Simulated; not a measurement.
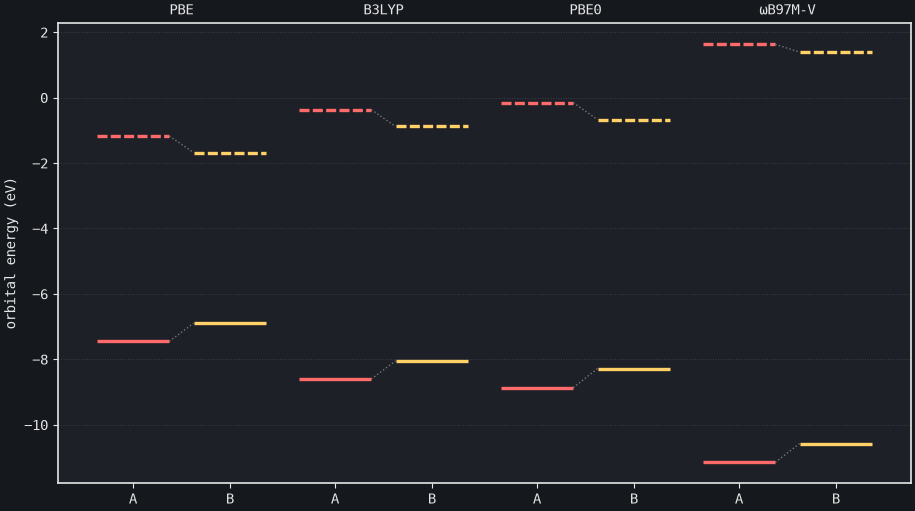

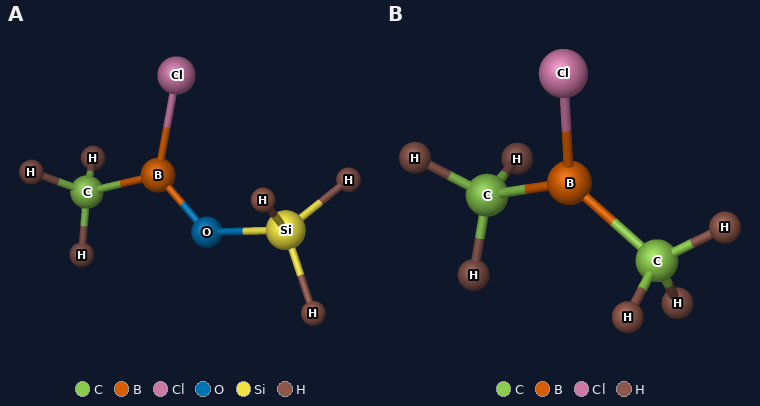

One change: A, CH₆BClOSi (SMILES CB(Cl)O[SiH3]), becomes B, C₂H₆BCl (SMILES CB(C)Cl). SiH₃O (bound through O) on B is replaced by CH₃. HOMO (solid) and LUMO (dashed) computed in def2-TZVPP at PBE0-D4/def2-TZVP geometries, both minima by their frequencies, gas phase. Empty levels above zero depend strongly on the basis.

What does the change do to HOMO and LUMO?

Answer. PBE: the HOMO rises by 0.55 eV, the LUMO falls by 0.50 eV, and the separation goes from 6.28 to 5.22 eV. B3LYP: the HOMO rises by 0.56 eV, the LUMO falls by 0.51 eV, and the separation goes from 8.24 to 7.17 eV. PBE0: the HOMO rises by 0.58 eV, the LUMO falls by 0.52 eV, and the separation goes from 8.71 to 7.61 eV. ωB97M-V: the HOMO rises by 0.57 eV, the LUMO falls by 0.23 eV, and the separation goes from 12.78 to 11.97 eV.

Do the functionals agree on the effect?

Answer. They agree on the direction for both levels; the HOMO shift lies between 0.55 and 0.58 eV and the LUMO shift between −0.52 and −0.23 eV, while the separations themselves differ by up to 6.7 eV between functionals.

Caveats: one conformer of each flexible molecule.
